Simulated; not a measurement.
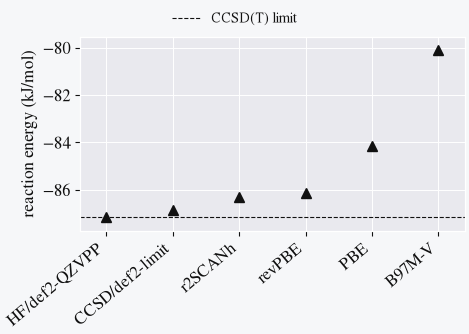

Electronic reaction energy of CH₆FNSi (NC(F)[SiH3]) + CH₃ClTe (ClC[TeH]) → CH₅ClSiTe ([SiH3][Te]CCl) + CH₄FN (NCF) (SMILES in brackets) at several levels (functionals in def2-TZVPP unless a basis is named), isolated molecules at PBE0-D4 triple-zeta geometries, minima by their frequencies, no zero-point or thermal terms. The line is frozen-core CCSD(T) at the basis limit (MP2 extrapolated from triple and quadruple zeta, plus CCSD(T) less MP2 in a smaller set). No dispersion term is added to r2SCANh, revPBE and PBE. Core potentials past Kr. The limit lies 4.3 kJ/mol from CCSD(T)/def2-TZVPP, so the line itself is uncertain by a part of that.

Q: What range do the values span, the line included?

A: From −87.2 kJ/mol (CCSD(T) limit) to −80.1 kJ/mol (B97M-V).

Q: Which level comes closest to the line (CCSD(T) limit), and which misses most?

A: Closest HF/def2-QZVPP (−87.1 kJ/mol), against −87.2 kJ/mol; farthest B97M-V (−80.1 kJ/mol).

Note: outer-core shells are correlated without core-valence functions, which makes the correlated values less sure; spin-orbit coupling is left out, and with Te it can shift these values; one conformer of each flexible molecule.
